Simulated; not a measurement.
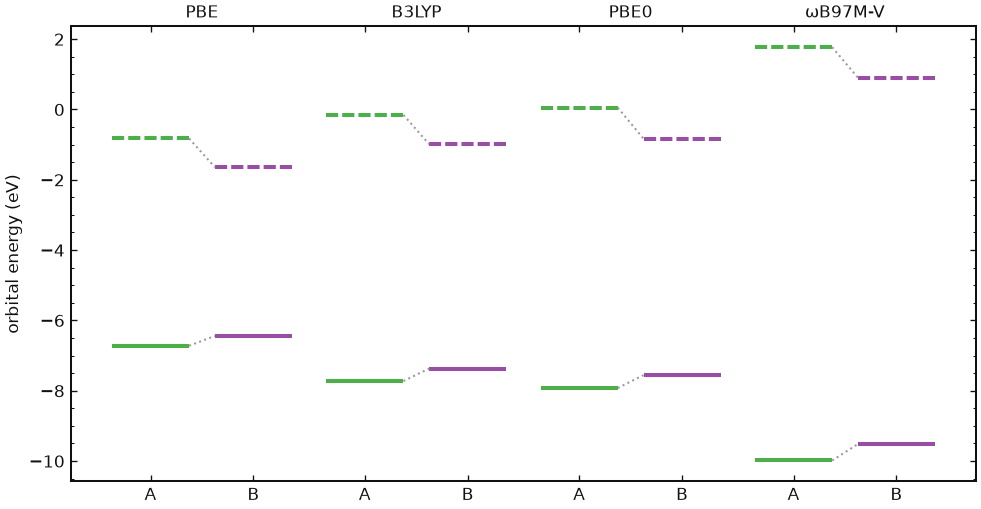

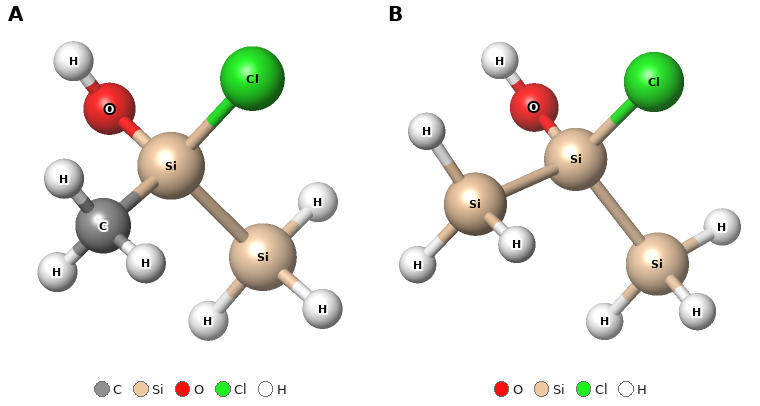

One change: A, CH₇ClOSi₂ (SMILES C[Si@](O)([SiH3])Cl), becomes B, Si₃H₇OCl (SMILES O[Si]([SiH3])([SiH3])Cl). CH₃ on Si is replaced by SiH₃. HOMO (solid) and LUMO (dashed) computed in def2-TZVPP at PBE0-D4/def2-TZVP geometries, both minima by their frequencies, gas phase. Empty levels above zero depend strongly on the basis.

Q: What does the change do to HOMO and LUMO?

A: PBE: the HOMO rises by 0.28 eV, the LUMO falls by 0.82 eV, and the separation goes from 5.90 to 4.80 eV. B3LYP: the HOMO rises by 0.36 eV, the LUMO falls by 0.83 eV, and the separation goes from 7.57 to 6.38 eV. PBE0: the HOMO rises by 0.36 eV, the LUMO falls by 0.88 eV, and the separation goes from 7.97 to 6.73 eV. ωB97M-V: the HOMO rises by 0.47 eV, the LUMO falls by 0.87 eV, and the separation goes from 11.76 to 10.42 eV.

Q: Do the functionals agree on the effect?

A: They agree on the direction for both levels; the HOMO shift lies between 0.28 and 0.47 eV and the LUMO shift between −0.88 and −0.82 eV, while the separations themselves differ by up to 5.9 eV between functionals.
